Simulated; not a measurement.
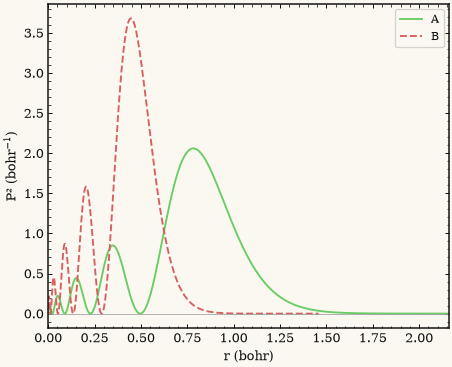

Two nuclei with the same 42 electrons, [Kr] 4d5 5s1 (4d3/2: 4, 4d5/2: 1), were computed: Hf³⁰⁺; No⁶⁰⁺. Theory: Dirac Kohn-Sham, PBEsol, spin-unpolarised, spherical densities, point nucleus (computed with the in-house radial solver).

The plot shows P² of the 5s orbital in both runs (large components where relativistic).

**Which curve belongs to which run?**

A is Hf³⁰⁺ (⟨r⟩ = 0.772 bohr, eigenvalue −816.4 eV); B is No⁶⁰⁺ (⟨r⟩ = 0.433 bohr, eigenvalue −2865 eV). The larger nuclear charge pulls the orbital in.

Run times: two timed runs behind this needed 0.14 s of wall time each, on one thread (processor not recorded).
